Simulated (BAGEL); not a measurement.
# C3H6Al− (SMILES [AlH3-][CH]1C=C1): HF/3-21G (density fitting with qzvpp-jkfit)

Aim: the vertical singlet–triplet gap of C3H6Al− at HF/3-21G (density fitting with qzvpp-jkfit), from 2 runs. 

Program for the calculation: BAGEL 1.2.2.

2 further runs of the same task are left out: 2 that didn't finish. Runs told in other sessions of the task aren't counted.

## 1. The system as given

C3H6Al− has 10 atoms, charge -1, and is taken as a singlet. SMILES: `[AlH3-][CH]1C=C1`. The shape comes from GFN2-xTB, which is rough for such elements, and wasn't checked as a minimum.

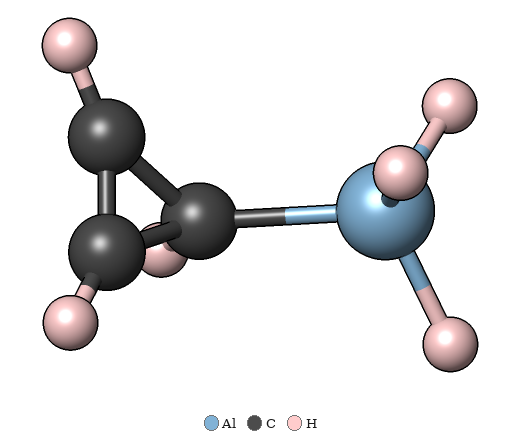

Viewed from a chosen angle; aluminium light blue, carbon dark grey, hydrogen pink.

## 2. A single-point energy at HF/3-21G (density fitting with qzvpp-jkfit)

hf.json reads:

```json
{ "bagel": [

{
  "title": "molecule",
  "basis": "3-21g",
  "df_basis": "qzvpp-jkfit",
  "angstrom": true,
  "geometry": [
    { "atom": "Al", "xyz": [   -1.170310,    0.750830,   -0.726950 ] },
    { "atom": "C", "xyz": [   -0.077570,   -0.649730,    0.272410 ] },
    { "atom": "C", "xyz": [    1.441100,   -0.742010,    0.075020 ] },
    { "atom": "C", "xyz": [    1.068550,   -0.236830,    1.203700 ] },
    { "atom": "H", "xyz": [   -1.737190,    0.125090,   -2.111880 ] },
    { "atom": "H", "xyz": [   -2.417120,    1.248100,    0.183010 ] },
    { "atom": "H", "xyz": [   -0.174840,    1.993820,   -1.041410 ] },
    { "atom": "H", "xyz": [   -0.502130,   -1.639080,    0.575290 ] },
    { "atom": "H", "xyz": [    2.233980,   -1.034240,   -0.576290 ] },
    { "atom": "H", "xyz": [    1.335510,    0.184050,    2.147110 ] }
  ]
},
{ "title": "hf", "charge": -1 },
{ "title": "print", "file": "orbitals.molden", "orbitals": true }

]}
```

Run with:

```console
$ BAGEL_NUM_THREADS=1 BAGEL hf.json > hf.out
```

The log of the run:

```text
* using 1 threads per process

  ===============================================================
  ===============================================================

  *** Geometry ***

  { "atom" : "Al", "xyz" : [     -2.211565,      1.418863,     -1.373736 ] },
  { "atom" : "C", "xyz" : [     -0.146586,     -1.227812,      0.514780 ] },
  { "atom" : "C", "xyz" : [      2.723284,     -1.402196,      0.141767 ] },
  { "atom" : "C", "xyz" : [      2.019267,     -0.447544,      2.274663 ] },
  { "atom" : "H", "xyz" : [     -3.282813,      0.236386,     -3.990875 ] },
  { "atom" : "H", "xyz" : [     -4.567695,      2.358567,      0.345839 ] },
  { "atom" : "H", "xyz" : [     -0.330400,      3.767774,     -1.967980 ] },
  { "atom" : "H", "xyz" : [     -0.948888,     -3.097412,      1.087141 ] },
  { "atom" : "H", "xyz" : [      4.221610,     -1.954430,     -1.089030 ] },
  { "atom" : "H", "xyz" : [      2.523748,      0.347804,      4.057450 ] },

  Number of auxiliary basis functions:      461

  Since a DF basis is specified, we compute 2- and 3-index integrals:
    o Being stored without compression. Storage requirement is 0.010 GB

  Number of basis functions:       52
  Number of electrons      :       37

    * METHOD: MOLECULE                             0.09

  *** RHF ***

  === Nuclear Repulsion ===
   132.5158094401

      * DIIS with orbital gradients will be used.

  === RHF iteration (3-21g) ===
      0       -356.80544443          0.01743596           0.02
      1       -356.88063372          0.00575377           0.02
      2       -356.88942665          0.00194402           0.02
      3       -356.89039394          0.00025512           0.02
      4       -356.89041996          0.00007356           0.02
      5       -356.89042301          0.00001856           0.02
      6       -356.89042326          0.00000386           0.02
      7       -356.89042327          0.00000082           0.02
      8       -356.89042327          0.00000023           0.02
      9       -356.89042327          0.00000014           0.02
     10       -356.89042327          0.00000005           0.01
     11       -356.89042327          0.00000002           0.01
     12       -356.89042327          0.00000001           0.02
    * SCF iteration converged.

    * Permanent dipole moment:
           (   -1.936481,     1.255971,    -1.216958) a.u.

    * METHOD: HF                                   0.26

    * METHOD: PRINT                                0.00

  ===============================================================
```

It took 0.52 s on 1 thread of AMD EPYC 9B45 (Zen 5), shared host.

## 3. The triplet at the same level

input.json reads:

```json
{ "bagel": [

{
  "title": "molecule",
  "basis": "3-21g",
  "df_basis": "qzvpp-jkfit",
  "angstrom": true,
  "geometry": [
    { "atom": "Al", "xyz": [   -1.170310,    0.750830,   -0.726950 ] },
    { "atom": "C", "xyz": [   -0.077570,   -0.649730,    0.272410 ] },
    { "atom": "C", "xyz": [    1.441100,   -0.742010,    0.075020 ] },
    { "atom": "C", "xyz": [    1.068550,   -0.236830,    1.203700 ] },
    { "atom": "H", "xyz": [   -1.737190,    0.125090,   -2.111880 ] },
    { "atom": "H", "xyz": [   -2.417120,    1.248100,    0.183010 ] },
    { "atom": "H", "xyz": [   -0.174840,    1.993820,   -1.041410 ] },
    { "atom": "H", "xyz": [   -0.502130,   -1.639080,    0.575290 ] },
    { "atom": "H", "xyz": [    2.233980,   -1.034240,   -0.576290 ] },
    { "atom": "H", "xyz": [    1.335510,    0.184050,    2.147110 ] }
  ]
},
{ "title": "uhf", "charge": -1, "nopen": 2 },
{ "title": "print", "file": "orbitals.molden", "orbitals": true }

]}
```

Run with:

```console
$ BAGEL_NUM_THREADS=1 BAGEL input.json > input.out
```

The log of the run:

```text
* using 1 threads per process

  ===============================================================
  ===============================================================

  *** Geometry ***

  { "atom" : "Al", "xyz" : [     -2.211565,      1.418863,     -1.373736 ] },
  { "atom" : "C", "xyz" : [     -0.146586,     -1.227812,      0.514780 ] },
  { "atom" : "C", "xyz" : [      2.723284,     -1.402196,      0.141767 ] },
  { "atom" : "C", "xyz" : [      2.019267,     -0.447544,      2.274663 ] },
  { "atom" : "H", "xyz" : [     -3.282813,      0.236386,     -3.990875 ] },
  { "atom" : "H", "xyz" : [     -4.567695,      2.358567,      0.345839 ] },
  { "atom" : "H", "xyz" : [     -0.330400,      3.767774,     -1.967980 ] },
  { "atom" : "H", "xyz" : [     -0.948888,     -3.097412,      1.087141 ] },
  { "atom" : "H", "xyz" : [      4.221610,     -1.954430,     -1.089030 ] },
  { "atom" : "H", "xyz" : [      2.523748,      0.347804,      4.057450 ] },

  Number of auxiliary basis functions:      461

  Since a DF basis is specified, we compute 2- and 3-index integrals:
    o Being stored without compression. Storage requirement is 0.010 GB

  Number of basis functions:       52
  Number of electrons      :       37

    * METHOD: MOLECULE                             0.09

  *** Open-shell HF ***

  === Nuclear Repulsion ===
   132.5158094401

      * DIIS with orbital gradients will be used.

  === UHF iteration (3-21g) ===
      0       -356.68910470          0.03357999           0.03
      1       -356.77039790          0.00986689           0.03
      2       -356.78320580          0.00507759           0.03
      3       -356.78678371          0.00256393           0.03
      4       -356.78968110          0.00157622           0.03
      5       -356.79088950          0.00096161           0.03
      6       -356.79154977          0.00022879           0.03
      7       -356.79157967          0.00015140           0.03
      8       -356.79161181          0.00005706           0.03
      9       -356.79161384          0.00002310           0.03
     10       -356.79161456          0.00000876           0.03
     11       -356.79161465          0.00000240           0.03
     12       -356.79161467          0.00000115           0.03
     13       -356.79161467          0.00000048           0.03
     14       -356.79161467          0.00000024           0.03
     15       -356.79161468          0.00000011           0.03
     16       -356.79161468          0.00000006           0.03
     17       -356.79161468          0.00000003           0.03
     18       -356.79161468          0.00000001           0.03
    * SCF iteration converged.

    * S^2 (UHF) is 2.0340

    * Permanent dipole moment:
           (   -1.604412,     1.241176,    -1.098918) a.u.

    * METHOD: UHF                                  0.61

    * METHOD: PRINT                                0.00

  ===============================================================
```

Wall time 0.86 s (1 thread of AMD EPYC 9B45 (Zen 5), shared host).

## 4. Summary of results

Level: HF/3-21G (density fitting with qzvpp-jkfit).

```
                                                      quantity          value
                                         singlet: total energy  -356.89042 Eh
                                          singlet: HOMO energy       -3.66 eV
                                          singlet: LUMO energy        8.93 eV
singlet: HOMO–LUMO gap (to an unbound level, set by the basis)       12.59 eV
                                         triplet: total energy  -356.79161 Eh
                                                 triplet: ⟨S²⟩          2.034
              vertical energy of the triplet above the singlet       2.689 eV
```

**Reading.** At this shape the triplet lies 2.69 eV (62 kcal/mol) above the singlet.
